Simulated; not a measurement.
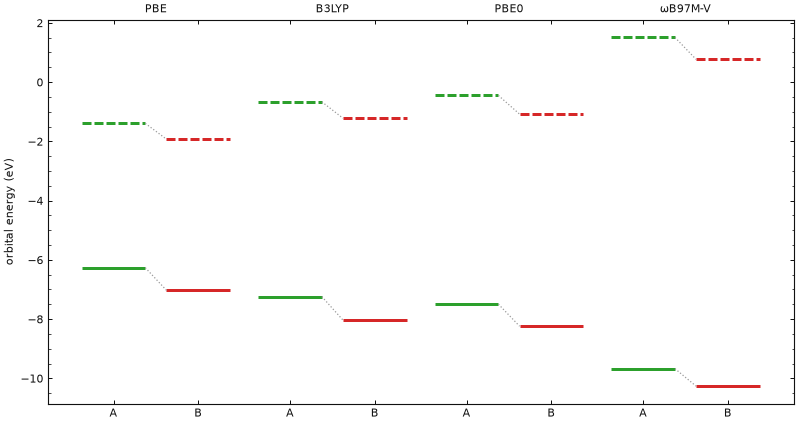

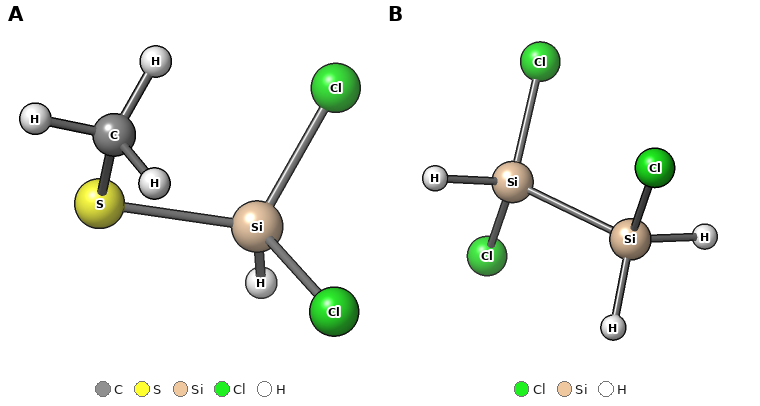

One change: A, CH₄Cl₂SSi (SMILES CS[SiH](Cl)Cl), becomes B, Si₂H₃Cl₃ (SMILES Cl[SiH2][SiH](Cl)Cl). CH₃S (bound through S) on Si is replaced by SiH₂Cl (bound through Si). HOMO (solid) and LUMO (dashed) computed in def2-TZVPP at PBE0-D4/def2-TZVP geometries, both minima by their frequencies, gas phase. Empty levels above zero depend strongly on the basis.

Q: What does the change do to HOMO and LUMO?

A: PBE: the HOMO falls by 0.76 eV, the LUMO falls by 0.53 eV, and the separation goes from 4.87 to 5.10 eV. B3LYP: the HOMO falls by 0.80 eV, the LUMO falls by 0.56 eV, and the separation goes from 6.58 to 6.82 eV. PBE0: the HOMO falls by 0.75 eV, the LUMO falls by 0.63 eV, and the separation goes from 7.05 to 7.16 eV. ωB97M-V: the HOMO falls by 0.59 eV, the LUMO falls by 0.74 eV, and the separation goes from 11.18 to 11.03 eV.

Q: Do the functionals agree on the effect?

A: They agree on the direction for both levels; the HOMO shift lies between −0.80 and −0.59 eV and the LUMO shift between −0.74 and −0.53 eV, while the separations themselves differ by up to 6.3 eV between functionals.

Caveats: one conformer of each flexible molecule.
